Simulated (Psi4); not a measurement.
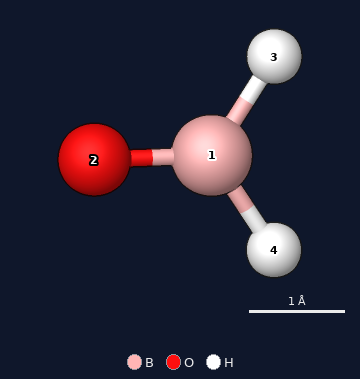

Fig. 1: The structure (ball-and-stick view, seen at a tilt; atoms are numbered from 1 in the order of the input). Bond lengths as drawn: B–H 1.23 Å and B–O 1.26 Å.

# Frequency calculation of BH2O (part 1 of 3)

- system: BH2O, multiplicity 2
- method: SVWN-RPA/6-31G*, UKS (Psi4 1.11)

The geometry was optimised with SVWN-RPA/6-31G*.

### The program's output
```
Psi4 1.11 release

gradient() will perform analytic gradient computation.

   => Loading Basis Set <=

    Name: 6-31G*
    Role: ORBITAL
    Keyword: BASIS

         ---------------------------------------------------------
                                   SCF
                              UKS Reference
                        1 Threads,   1525 MiB Core
         ---------------------------------------------------------

  ==> Geometry <==

    Molecular point group: c1
    Full point group: C1

    Geometry (in Angstrom), charge = 0, multiplicity = 2:

       Center              X                  Y                   Z               Mass
    ------------   -----------------  -----------------  -----------------  -----------------
         B           -0.525844661051     0.164192678063    -0.343817635031    11.009305360000
         O            0.496761338949    -0.155170321937     0.324871364969    15.994914619570
         H           -1.617568661051    -0.393196321937    -0.211093635031     1.007825032230
         H           -0.522158661051     1.062249678063    -1.189046635031     1.007825032230

  Running in c1 symmetry.

  Rotational constants: A =      7.82604  B =      1.18855  C =      1.03184 [cm^-1]
  Rotational constants: A = 234618.74323  B =  35631.88312  C =  30933.90664 [MHz]
  Nuclear repulsion =   25.167592845998392

  Charge       = 0
  Multiplicity = 2
  Electrons    = 15
  Nalpha       = 8
  Nbeta        = 7

  ==> Algorithm <==

  SCF Algorithm Type is DF.
  DIIS enabled.
  MOM disabled.
  Fractional occupation disabled.
  Guess Type is SAD.
  Energy threshold   = 1.00e-08
  Density threshold  = 1.00e-08
  Integral threshold = 1.00e-12

  ==> Primary Basis <==

  Basis Set: 6-31G*
    Blend: 6-31G*
    Number of shells: 16
    Number of basis functions: 34
    Number of Cartesian functions: 34
    Spherical Harmonics?: false
    Max angular momentum: 2

  ==> DFT Potential <==

   => LibXC <=

    Version 7.1.2

   => Composite Functional: SVWN <=

    Slater exchange
    Vosko, Wilk & Nusair (VWN5_RPA)

    Deriv               =              1
    GGA                 =          FALSE
    Meta                =          FALSE

    Exchange Hybrid     =          FALSE
    MP2 Hybrid          =          FALSE

   => Exchange Functionals <=

    1.0000         XC_LDA_X

   => Correlation Functionals <=

    1.0000   XC_LDA_C_VWN_RPA

   => LibXC Density Thresholds  <==

    XC_LDA_C_VWN_RPA:  1.00E-15
    XC_LDA_X:  1.00E-15

   => Molecular Quadrature <=

    Radial Scheme          =       TREUTLER
    Pruning Scheme         =           NONE
    Nuclear Scheme         =       TREUTLER

    Blocking Scheme        =         OCTREE
    BS radius alpha        =              1
    Pruning alpha          =              1
    Radial Points          =             75
    Spherical Points       =            302
    Total Points           =          86809
    Total Blocks           =            695
    Max Points             =            256
    Max Functions          =             34
    Weights Tolerance      =       1.00E-15

   => Loading Basis Set <=

    Name: (6-31G* AUX)
    Role: JKFIT
    Keyword: DF_BASIS_SCF

  ==> Integral Setup <==

  DFHelper Memory: AOs need 0.002 GiB; user supplied 1.097 GiB.
  SCF_SUBTYPE=INCORE selected. In-core MEM_DF algorithm will be used.
  Using in-core AOs.

  ==> MemDFJK: Density-Fitted J/K Matrices <==

    J tasked:                   Yes
    K tasked:                    No
    wK tasked:                   No
    Memory [MiB]:              1123
    Algorithm:                 Core
    Schwarz Cutoff:           1E-12
    Mask sparsity (%):       0.0000
    Fitting Condition:        1E-10

   => Auxiliary Basis Set <=

  Basis Set: (6-31G* AUX)
    Blend: CC-PVDZ-JKFIT
    Number of shells: 66
    Number of basis functions: 212
    Number of Cartesian functions: 212
    Spherical Harmonics?: false
    Max angular momentum: 3

  Cached 100.0% of DFT collocation blocks in 0.021 [GiB].

  Minimum eigenvalue in the overlap matrix is 1.2098398251E-02.
  Reciprocal condition number of the overlap matrix is 2.1348693545E-03.
    Using symmetric orthogonalization.

  ==> Pre-Iterations <==

  SCF Guess: Superposition of Atomic Densities via on-the-fly atomic UHF (no occupation information).

   -------------------------
    Irrep   Nso     Nmo
   -------------------------
     A         34      34
   -------------------------
    Total      34      34
   -------------------------

  ==> Iterations <==

                           Total Energy        Delta E     RMS |[F,P]|

   @DF-UKS iter SAD:  -100.22473346355417   -1.00225e+02   0.00000e+00
   @DF-UKS iter   1:  -100.53070789331993   -3.05974e-01   1.72624e-02 DIIS/ADIIS
   @DF-UKS iter   2:   -99.56265749462715    9.68050e-01   4.34759e-02 DIIS/ADIIS
   @DF-UKS iter   3:  -100.67420550306005   -1.11155e+00   4.60836e-03 DIIS/ADIIS
   @DF-UKS iter   4:  -100.68561737495574   -1.14119e-02   1.95090e-03 DIIS/ADIIS
   @DF-UKS iter   5:  -100.68760272820977   -1.98535e-03   5.35192e-04 DIIS/ADIIS
   @DF-UKS iter   6:  -100.68777973407720   -1.77006e-04   5.84127e-05 DIIS
   @DF-UKS iter   7:  -100.68778404334991   -4.30927e-06   7.27851e-06 DIIS
   @DF-UKS iter   8:  -100.68778411637393   -7.30240e-08   3.02256e-06 DIIS
   @DF-UKS iter   9:  -100.68778412254659   -6.17266e-09   8.11825e-08 DIIS
   @DF-UKS iter  10:  -100.68778412255335   -6.76437e-12   5.25299e-08 DIIS
   @DF-UKS iter  11:  -100.68778412255577   -2.41585e-12   1.51001e-08 DIIS
   @DF-UKS iter  12:  -100.68778412255595   -1.84741e-13   7.48652e-10 DIIS
  Energy and wave function converged.

  ==> Post-Iterations <==

   Electrons on quadrature grid:
      Nalpha   =    7.9999992357 ; deviation = -7.643e-07
      Nbeta    =    7.0000000853 ; deviation = 8.531e-08
      Ntotal   =   14.9999993210 ; deviation = -6.790e-07

   @Spin Contamination Metric:   3.021833813E-03
   @S^2 Expected:                7.500000000E-01
   @S^2 Observed:                7.530218338E-01
   @S   Expected:                5.000000000E-01
   @S   Observed:                5.000000000E-01

    Orbital Energies [Eh]
    ---------------------

    Alpha Occupied:

       1A    -18.690697     2A     -6.474672     3A     -0.932486
       4A     -0.475073     5A     -0.414947     6A     -0.385671
       7A     -0.352233     8A     -0.280553

    Alpha Virtual:

       9A     -0.060273    10A      0.090193    11A      0.108511
      12A      0.169809    13A      0.334138    14A      0.356109
      15A      0.380719    16A      0.600479    17A      0.755666
      18A      0.757174    19A      0.809569    20A      0.860988
      21A      0.967290    22A      1.117012    23A      1.215365
      24A      1.225574    25A      1.376430    26A      1.533394
      27A      1.737059    28A      1.769422    29A      1.833034
      30A      2.251194    31A      2.320077    32A      2.789211
      33A      3.306951    34A      3.575036

    Beta Occupied:

       1A    -18.674739     2A     -6.475103     3A     -0.904046
       4A     -0.456647     5A     -0.382484     6A     -0.366516
       7A     -0.336547

    Beta Virtual:

       8A     -0.235015     9A     -0.054684    10A      0.103916
      11A      0.114360    12A      0.187007    13A      0.341396
      14A      0.355828    15A      0.388005    16A      0.608612
      17A      0.768210    18A      0.781029    19A      0.831242
      20A      0.875068    21A      1.003693    22A      1.122299
      23A      1.218214    24A      1.238765    25A      1.388707
      26A      1.557713    27A      1.767036    28A      1.787436
      29A      1.853584    30A      2.259313    31A      2.345805
      32A      2.803156    33A      3.310988    34A      3.599826

    Final Occupation by Irrep:
              A
    DOCC [     7 ]
    SOCC [     1 ]
    NA   [     8 ]
    NB   [     7 ]

  @DF-UKS Final Energy:  -100.68778412255595

   => Energetics <=

    Nuclear Repulsion Energy =             25.1675928459983922
    One-Electron Energy =                -187.3325793844986151
    Two-Electron Energy =                  74.2022159974571025
    DFT Exchange-Correlation Energy =     -12.7250135815128402
    Empirical Dispersion Energy =           0.0000000000000000
    VV10 Nonlocal Energy =                  0.0000000000000000
    Total Energy =                       -100.6877841225559536

  UHF NO Occupations:
  HONO-2 :    6  A 1.9994807
  HONO-1 :    7  A 1.9994138
  HONO-0 :    8  A 1.0000000
  LUNO+0 :    9  A 0.0005862
  LUNO+1 :   10  A 0.0005193
  LUNO+2 :   11  A 0.0002599
  LUNO+3 :   12  A 0.0000944

Computation Completed

Properties will be evaluated at   0.000000,   0.000000,   0.000000 [a0]

Properties computed using the SCF density matrix

 Multipole Moments:

 ------------------------------------------------------------------------------------
     Multipole            Electronic (a.u.)      Nuclear  (a.u.)        Total (a.u.)
 ------------------------------------------------------------------------------------

 L = 1.  Multiply by 2.5417464519 to convert [e a0] to [Debye]
 Dipole X            :          0.9740393           -1.5020675           -0.5280283
 Dipole Y            :         -0.3049182            0.4698883            0.1649701
 Dipole Z            :          0.6378081           -0.9831442           -0.3453361
 Magnitude           :                                                    0.6521396

 ------------------------------------------------------------------------------------

	total time  =          2 seconds =       0.03 minutes

         ------------------------------------------------------------
                                   SCF GRAD
         ------------------------------------------------------------

  ==> Geometry <==

    Molecular point group: c1
    Full point group: C1

    Geometry (in Angstrom), charge = 0, multiplicity = 2:

       Center              X                  Y                   Z               Mass
    ------------   -----------------  -----------------  -----------------  -----------------
         B           -0.525844661051     0.164192678063    -0.343817635031    11.009305360000
         O            0.496761338949    -0.155170321937     0.324871364969    15.994914619570
         H           -1.617568661051    -0.393196321937    -0.211093635031     1.007825032230
         H           -0.522158661051     1.062249678063    -1.189046635031     1.007825032230

  Nuclear repulsion =   25.167592845998392

  ==> Basis Set <==

  Basis Set: 6-31G*
    Blend: 6-31G*
    Number of shells: 16
    Number of basis functions: 34
    Number of Cartesian functions: 34
    Spherical Harmonics?: false
    Max angular momentum: 2

  ==> DFJKGrad: Density-Fitted SCF Gradients <==

    Gradient:                    1
    J tasked:                  Yes
    K tasked:                   No
    wK tasked:                  No
    Integrals threads:           1
    Memory [MiB]:             1144
    Schwarz Cutoff:          1E-12
    Fitting Condition:       1E-10

   => Auxiliary Basis Set <=

  Basis Set: (6-31G* AUX)
    Blend: CC-PVDZ-JKFIT
    Number of shells: 66
    Number of basis functions: 212
    Number of Cartesian functions: 212
    Spherical Harmonics?: false
    Max angular momentum: 3

  ==> DFT Potential <==

   => LibXC <=

    Version 7.1.2

   => Composite Functional: SVWN <=

    Slater exchange
    Vosko, Wilk & Nusair (VWN5_RPA)

    Deriv               =              1
    GGA                 =          FALSE
    Meta                =          FALSE

    Exchange Hybrid     =          FALSE
    MP2 Hybrid          =          FALSE

   => Exchange Functionals <=

    1.0000         XC_LDA_X

   => Correlation Functionals <=

    1.0000   XC_LDA_C_VWN_RPA

   => LibXC Density Thresholds  <==

    XC_LDA_C_VWN_RPA:  1.00E-15
    XC_LDA_X:  1.00E-15

   => Molecular Quadrature <=

    Radial Scheme          =       TREUTLER
    Pruning Scheme         =           NONE
    Nuclear Scheme         =       TREUTLER

    Blocking Scheme        =         OCTREE
    BS radius alpha        =              1
    Pruning alpha          =              1
    Radial Points          =             75
    Spherical Points       =            302
    Total Points           =          86809
    Total Blocks           =            695
    Max Points             =            256
    Max Functions          =             34
    Weights Tolerance      =       1.00E-15

  -Total Gradient:
     Atom            X                  Y                   Z
    ------   -----------------  -----------------  -----------------
       1       -0.000040995900    -0.000056910749     0.000049191622
       2        0.000041238992    -0.000003565092     0.000014628801
       3        0.000013706802     0.000043883379    -0.000039790171
       4       -0.000034150969     0.000022893578    -0.000037217446

	total time  =          0 seconds =       0.00 minutes

  Based on options and gradient (rms=3.66E-05), recommend projecting translations and projecting rotations.
hessian() will perform analytic frequency computation.

   => Loading Basis Set <=

    Name: 6-31G*
    Role: ORBITAL
    Keyword: BASIS

         ---------------------------------------------------------
                                   SCF
                              UKS Reference
                        1 Threads,   1525 MiB Core
         ---------------------------------------------------------

  ==> Geometry <==

    Molecular point group: c1
    Full point group: C1

    Geometry (in Angstrom), charge = 0, multiplicity = 2:

       Center              X                  Y                   Z               Mass
    ------------   -----------------  -----------------  -----------------  -----------------
         B           -0.525844661051     0.164192678063    -0.343817635031    11.009305360000
         O            0.496761338949    -0.155170321937     0.324871364969    15.994914619570
         H           -1.617568661051    -0.393196321937    -0.211093635031     1.007825032230
         H           -0.522158661051     1.062249678063    -1.189046635031     1.007825032230

  Running in c1 symmetry.

  Rotational constants: A =      7.82604  B =      1.18855  C =      1.03184 [cm^-1]
  Rotational constants: A = 234618.74323  B =  35631.88312  C =  30933.90664 [MHz]
  Nuclear repulsion =   25.167592845998392

  Charge       = 0
  Multiplicity = 2
  Electrons    = 15
  Nalpha       = 8
  Nbeta        = 7

  ==> Algorithm <==

  SCF Algorithm Type is DF.
  DIIS enabled.
  MOM disabled.
  Fractional occupation disabled.
  Guess Type is SAD.
  Energy threshold   = 1.00e-08
  Density threshold  = 1.00e-08
  Integral threshold = 1.00e-12

  ==> Primary Basis <==

  Basis Set: 6-31G*
    Blend: 6-31G*
    Number of shells: 16
    Number of basis functions: 34
    Number of Cartesian functions: 34
    Spherical Harmonics?: false
    Max angular momentum: 2

  ==> DFT Potential <==

   => LibXC <=

    Version 7.1.2

   => Composite Functional: SVWN <=

    Slater exchange
    Vosko, Wilk & Nusair (VWN5_RPA)

    Deriv               =              1
    GGA                 =          FALSE
    Meta                =          FALSE

    Exchange Hybrid     =          FALSE
    MP2 Hybrid          =          FALSE

   => Exchange Functionals <=

    1.0000         XC_LDA_X

   => Correlation Functionals <=

    1.0000   XC_LDA_C_VWN_RPA

   => LibXC Density Thresholds  <==

    XC_LDA_C_VWN_RPA:  1.00E-15
    XC_LDA_X:  1.00E-15

   => Molecular Quadrature <=

    Radial Scheme          =       TREUTLER
    Pruning Scheme         =           NONE
    Nuclear Scheme         =       TREUTLER

    Blocking Scheme        =         OCTREE
    BS radius alpha        =              1
    Pruning alpha          =              1
    Radial Points          =             75
    Spherical Points       =            302
    Total Points           =          86809
    Total Blocks           =            695
    Max Points             =            256
    Max Functions          =             34
    Weights Tolerance      =       1.00E-15

   => Loading Basis Set <=

    Name: (6-31G* AUX)
    Role: JKFIT
    Keyword: DF_BASIS_SCF

  ==> Integral Setup <==

  DFHelper Memory: AOs need 0.002 GiB; user supplied 1.097 GiB.
  SCF_SUBTYPE=INCORE selected. In-core MEM_DF algorithm will be used.
  Using in-core AOs.

  ==> MemDFJK: Density-Fitted J/K Matrices <==

    J tasked:                   Yes
    K tasked:                    No
    wK tasked:                   No
    Memory [MiB]:              1123
    Algorithm:                 Core
    Schwarz Cutoff:           1E-12
    Mask sparsity (%):       0.0000
    Fitting Condition:        1E-10

   => Auxiliary Basis Set <=

  Basis Set: (6-31G* AUX)
    Blend: CC-PVDZ-JKFIT
    Number of shells: 66
    Number of basis functions: 212
    Number of Cartesian functions: 212
    Spherical Harmonics?: false
    Max angular momentum: 3

  Cached 100.0% of DFT collocation blocks in 0.021 [GiB].

  Minimum eigenvalue in the overlap matrix is 1.2098398251E-02.
  Reciprocal condition number of the overlap matrix is 2.1348693545E-03.
    Using symmetric orthogonalization.

  ==> Pre-Iterations <==

  SCF Guess: Superposition of Atomic Densities via on-the-fly atomic UHF (no occupation information).

   -------------------------
    Irrep   Nso     Nmo
   -------------------------
     A         34      34
   -------------------------
    Total      34      34
   -------------------------

  ==> Iterations <==

                           Total Energy        Delta E     RMS |[F,P]|

   @DF-UKS iter SAD:  -100.22473346355417   -1.00225e+02   0.00000e+00
   @DF-UKS iter   1:  -100.53070789331993   -3.05974e-01   1.72624e-02 DIIS/ADIIS
   @DF-UKS iter   2:   -99.56265749462715    9.68050e-01   4.34759e-02 DIIS/ADIIS
   @DF-UKS iter   3:  -100.67420550306005   -1.11155e+00   4.60836e-03 DIIS/ADIIS
   @DF-UKS iter   4:  -100.68561737495574   -1.14119e-02   1.95090e-03 DIIS/ADIIS
   @DF-UKS iter   5:  -100.68760272820977   -1.98535e-03   5.35192e-04 DIIS/ADIIS
   @DF-UKS iter   6:  -100.68777973407720   -1.77006e-04   5.84127e-05 DIIS
   @DF-UKS iter   7:  -100.68778404334991   -4.30927e-06   7.27851e-06 DIIS
   @DF-UKS iter   8:  -100.68778411637393   -7.30240e-08   3.02256e-06 DIIS
   @DF-UKS iter   9:  -100.68778412254659   -6.17266e-09   8.11825e-08 DIIS
   @DF-UKS iter  10:  -100.68778412255335   -6.76437e-12   5.25299e-08 DIIS
   @DF-UKS iter  11:  -100.68778412255577   -2.41585e-12   1.51001e-08 DIIS
   @DF-UKS iter  12:  -100.68778412255595   -1.84741e-13   7.48652e-10 DIIS
  Energy and wave function converged.

  ==> Post-Iterations <==

   Electrons on quadrature grid:
      Nalpha   =    7.9999992357 ; deviation = -7.643e-07
      Nbeta    =    7.0000000853 ; deviation = 8.531e-08
      Ntotal   =   14.9999993210 ; deviation = -6.790e-07
```

Timing: the Psi4 run behind this (4 atoms in its input) took 22 s of wall time on one thread of Intel Xeon Platinum 8175M (Skylake/Cascade Lake). The command was `psi4 -n 1 calc.inp calc.out`. The host was shared, so the time is rough.
